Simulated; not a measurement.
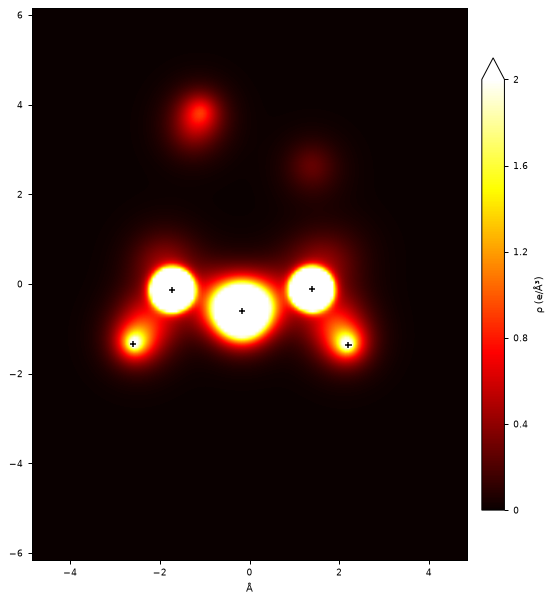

The total electron density on a plane through atoms (crosses mark nuclei in the plane).

All numbers below come from RKS PBE0-D4/def2-TZVPP.

Candidates:
A. CH₅FGe···H₂
B. CH₉NOSi₂···H₂
C. C₂H₅BO···H₂

**Which system is this?**

Candidate B: CH₉NOSi₂···H₂ on the plane of atoms Si1, O3 and Si4, which holds Si, O and H. Si–O (1.63 Å): ρ is about 1.2 e/Å³ halfway.

Run times: 3 timed runs behind this (PBE0-D4/def2-TZVPP; inputs of 10 to 16 atoms) took 3.5 to 7 s of wall time each, on 4 to 8 threads of Intel Xeon at 2.5 GHz. The hosts were shared, and the program was a development build.
